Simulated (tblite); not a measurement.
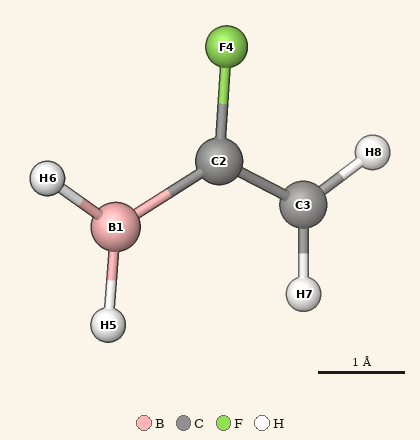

**Figure 1.** The structure as given in the input (ball-and-stick view, seen at a tilt; atoms are numbered from 1 in the order of the input).

Frequency calculation of C₂H₄BF

C₂H₄BF, SMILES BC(=C)F, computed with GFN2-xTB harmonic vibrations, gas phase (tblite 0.8.0).

It belongs to a series of runs on one base structure; here: H on C replaced by F.

The input:
```
{"job": {"kind": "ir", "xc": "GFN2-xTB", "basis": "xTB"}, "charge": 0, "multiplicity": 1}
B      1.321552    -0.097838     0.156720
C     -0.163894     0.303124     0.283569
C     -1.185203    -0.176351    -0.431281
F     -0.482834     1.241968     1.221429
H      1.614358    -0.893487    -0.643448
H      2.119302     0.392882     0.851472
H     -1.015551    -0.918457    -1.188441
H     -2.198674     0.157571    -0.274585
```

The first line tells a small driver script what to run in tblite; the rest is the geometry in Å.

Run on 1 CPU thread, shared host.

Command:
```bash
OMP_NUM_THREADS=1 python <driver script> task.json out
```

The program's output:
```
mode    cm-1     km/mol
  1     195.8      0.93
  2     320.0      0.76
  3     390.4      2.93
  4     444.9      5.56
  5     707.0      1.73
  6     801.7     51.09
  7     809.8    131.50
  8     849.1      3.88
  9     908.0     61.65
 10     934.0     37.10
 11    1146.1     59.73
 12    1236.7     94.45
 13    1364.3      9.80
 14    1622.8     49.00
 15    2669.5     67.38
 16    2717.0    100.92
 17    3101.6      5.58
 18    3163.0     10.20
```

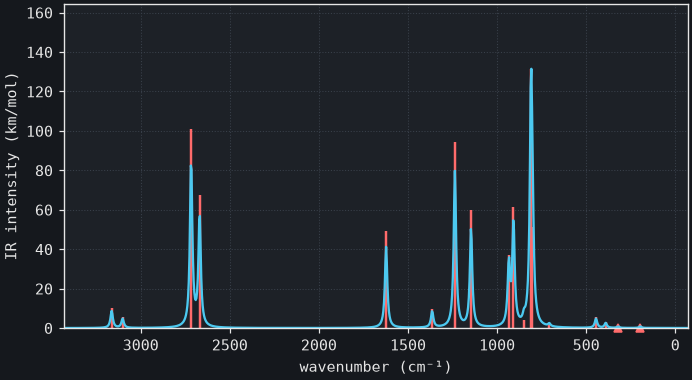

**Figure 2.** Harmonic infrared spectrum, unscaled: sticks (degenerate modes added up, dark ones marked on the axis) with a Lorentzian envelope of 16 cm⁻¹ full width, scaled to the tallest stick. 18 modes from 196 to 3163 cm⁻¹, none imaginary. The strongest line is at 810 cm⁻¹ (132 km/mol).

Summary:

| quantity | value |
| --- | --- |
| outcome | converged |
| total energy | −333.0010 eV |
| zero-point energy | 33.4260 kcal/mol |
| peak memory | 0.18 GiB |

Time and hardware: the GFN2-xTB harmonic vibrations run behind this (8 atoms in its input) took 0.16 s (wall time) on one thread of Arm Neoverse N1. The machine was shared with other jobs, which can slow a run.
